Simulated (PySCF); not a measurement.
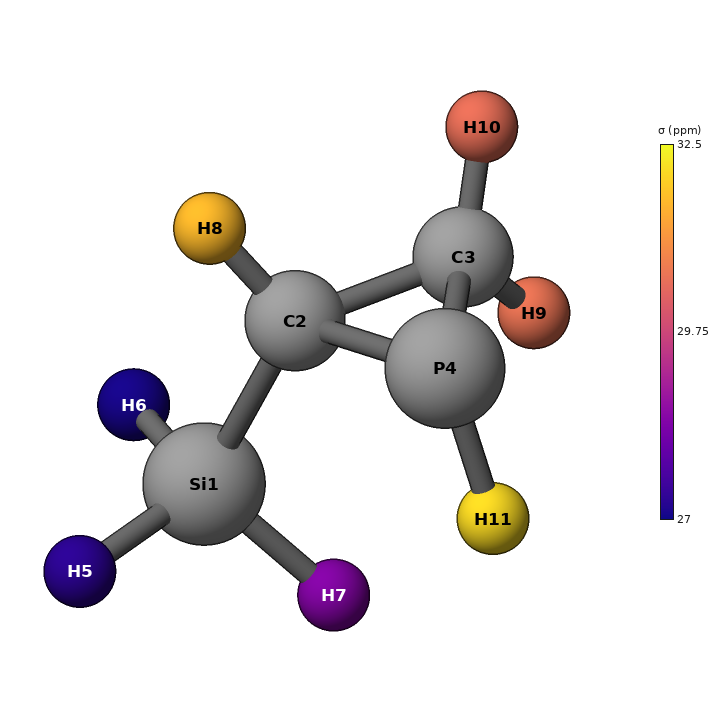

Atoms are coloured by their isotropic NMR shieldings (H only, the others grey). The computed structure is the end point of a GFN2-xTB optimisation. No frequency run is at hand to confirm it as a minimum. Method: GIAO PBE0/pcSseg-1 NMR shielding, non-relativistic, gas phase (PySCF 2.14.0).

> Which H atom is the most shielded (lowest chemical shift)?

H11 (32.10 ppm).

> Which H atom is the least shielded (highest chemical shift)?

H6 (27.10 ppm).

> How wide is the range of H shifts?

5.00 ppm.

List the isotropic NMR shieldings of the H atoms.

| atom | σ (ppm) |
| --- | --- |
| H5 | 27.31 |
| H6 | 27.10 |
| H7 | 28.48 |
| H8 | 31.67 |
| H9 | 30.61 |
| H10 | 30.52 |
| H11 | 32.10 |

The geometry is semi-empirical. Around P, Si such bond lengths and angles can be off by a tenth of an ångström or more and by several degrees, and values that hang on the shape move with them.

Cost: the PBE0/pcSseg-1 NMR shielding run behind this (11 atoms in its input) needed 14 s (wall time) on one thread (processor not recorded).
